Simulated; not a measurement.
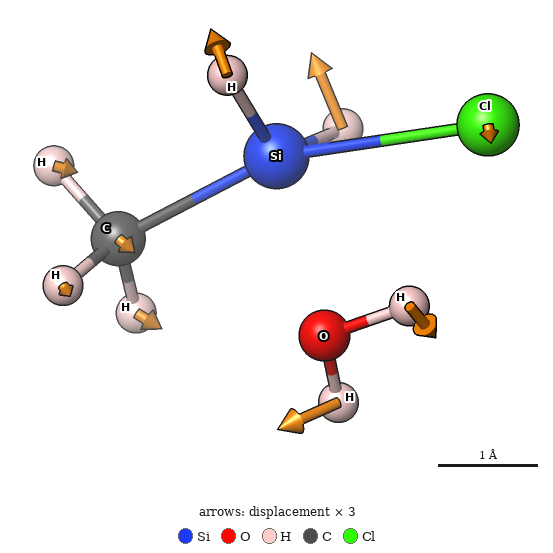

This is a constrained relaxation of CH$_{7}$ClOSi. The starting structure is drawn; orange arrows show the displacements, magnified 3 times. The two geometries are superimposed by the best rigid fit.

Style: ball-and-stick. Shown at a tilt.

The reaction that was planned forms Si1–Cl7, O2–H6 and breaks Si1–O2, H6–Cl7 (atoms numbered from 1 in input order).

Method: RKS PBE0-D4/def2-SVP. Settings: held fixed: the distance between atoms 1 (Si) and 7 (Cl), the distance between atoms 2 (O) and 6 (H), the distance between atoms 1 (Si) and 2 (O), the distance between atoms 6 (H) and 7 (Cl), counting from 1; force threshold 0.04 eV/Å; at most 150 steps.

> What did the optimiser do to the structure, and how much energy did it gain?

An H atom moves most after the best rigid fit: 0.28 Å. By element the largest moves are H 0.28 Å, C 0.08 Å, Cl 0.07 Å, Si 0.02 Å, O 0.02 Å. Some distances before and after: H–Si 1.454 → 1.487 Å, C–Si 1.921 → 1.899 Å, C–H 1.086 → 1.101 Å, H–O 0.961 → 0.967 Å. Among the angles between lasting bonds that change: H–Si–H 134.5° → 118.0°, H–Si–Cl 86.1° → 90.5°, C–Si–Cl 161.7° → 157.8°. Over 5 geometry steps the energy falls by 0.167 eV. Largest force component left free by the constraints: 0.66 eV/Å at the start, 0.023 eV/Å at the end.

Time and hardware: the PBE0-D4/def2-SVP run behind this (11 atoms in its input) took 11 s of wall time on 4 threads of Arm Neoverse V1. Command: `dft run in.yaml --threads 4 --pin off --events-out ev --progress --plain --max-ram 9574MiB`. The host was shared with other jobs. The program was a development build.
